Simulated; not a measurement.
# Single-point calculation of Ru (part 1 of 3)

- system: Ru (slab, 6 atoms in the cell)
- method: DFT, PBE, plane waves, PAW, Ueff = 2 eV on Ru d

The run did not end well. Figures and captions count atoms from 1; the log counts them from 0 in places.

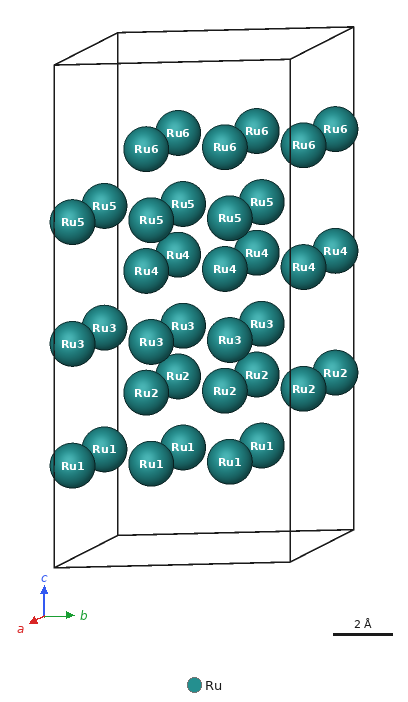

The structure (spheres-only view of the 2 × 3 repeat of the cell, with the vacuum cut short, seen slightly off an axis; atoms are numbered from 1 in the order of the input).

Input
```yaml
crystal:
  lattice:
    - [2.7207384562, 0.0, 0.0]
    - [-1.3603692281, 2.3562286201, 0.0]
    - [0.0, 0.0, 26.7401]
  atoms:
    - { symbol: Ru, position: [0.833333333, 0.166666667, 0.2991752661] }
    - { symbol: Ru, position: [0.166666667, 0.833333333, 0.3795051597] }
    - { symbol: Ru, position: [0.833333333, 0.166666667, 0.4598350532] }
    - { symbol: Ru, position: [0.166666667, 0.833333333, 0.5401649468] }
    - { symbol: Ru, position: [0.833333333, 0.166666667, 0.6204948403] }
    - { symbol: Ru, position: [0.166666667, 0.833333333, 0.7008247339] }
kpoints:
  mp_grid: { grid: [14, 14, 1] }
scf:
  occupations: { method: fermi_dirac, width: 0.08 }
  mixing: { preconditioner: kerker }
hamiltonian:
  xc: pbe
  pseudopotentials: { kind: paw }
  hubbard: { sites: [{ species: Ru, l: d, u_eff: 2.0 }], double_counting: fll }
output:
  forces: true
  stress: true
  eigenvalues: true
  populations: true
efield:
  axis: 3
  amplitude: 0
  dipole_correction: true
magnetization:
  spin_polarized: true
```

Hardware: 2 threads of Intel Xeon (Sapphire Rapids), 64 GiB of memory available, shared host.

Command:
```bash
dft run input.yaml --threads 2 --pin off --max-ram 4096MiB --backend cpu --events-out ev --progress --plain --runs-dir out
```

What the program printed
```
Ru: projections on atomic orbitals take those of the free atom [Ar 3d10] 4s2 4p6 4d7 5s1, of charge +0.00 (hamiltonian.pseudopotentials.projection_atoms); the dataset's partial waves leave at most 8.1e-6 of an orbital's norm unspanned inside its sphere
band count auto-derived: 66 (N_el = 96.0; filled up to band 48; 58 by the electrons, moments and atoms)
Engine: dft, x86_64-unknown-linux-gnu
Pseudopotentials: kind: paw
Pseudopotential: Ru, paw, valence charge 16, recommended cutoff 420 eV (normal), Ru.paw
Functional definition: PBE
  parameter kappa = 0.804
  parameter beta = 0.06672455060314922
  exchange = pbe_x(kappa = kappa, mu = beta*pi^2/3)
  correlation = pbe_c(beta = beta)
Crystal: 6 atoms, lattice volume = 171.422 Å³
Basis set: ecut = 420 eV, 3383 PW (Γ), exchange–correlation on 40×40×360 points (8 copies of the dense FFT grid, shifted against one another)
Bands: 66, of which v1, the nominal top of the filled ones, is band 48 counted from 1 (47 counted from 0)
Symmetry: 6 space group operations
k-points: 24 of 196 (time reversal used)
Non-local potential: Ru, projectors of the file, l = 0: 3, l = 1: 2, l = 2: 2, l = 3: 1
PAW form: soft (Blöchl's): semilocal exchange-correlation on the pseudo side does not see the compensation charge
PAW one-centre angular grid: Ru, 590 points (default); XC on 64 Gauss nodes
Initial density: superposition of atomic densities (neutral atoms: chi_scale 0, normalization atom)
Initial wavefunctions: pseudopotential atomic-orbital guess
Functional: x = pbe(κ = 0.804, μ = 0.2195149727645171), c = pbe(β = 0.06672455060314922)
spin=Collinear: Kerker preconditioning applied to the charge; magnetization (m = ρ↑ − ρ↓) channel mixes plain (no charge-response kernel on spin).
```

Cost: the run behind this (6 atoms in its input) was stopped at its time limit after 2.2 min of wall time on 2 threads of Intel Xeon Platinum 8488C (Sapphire Rapids). The machine was shared with other jobs. The program was a development build.
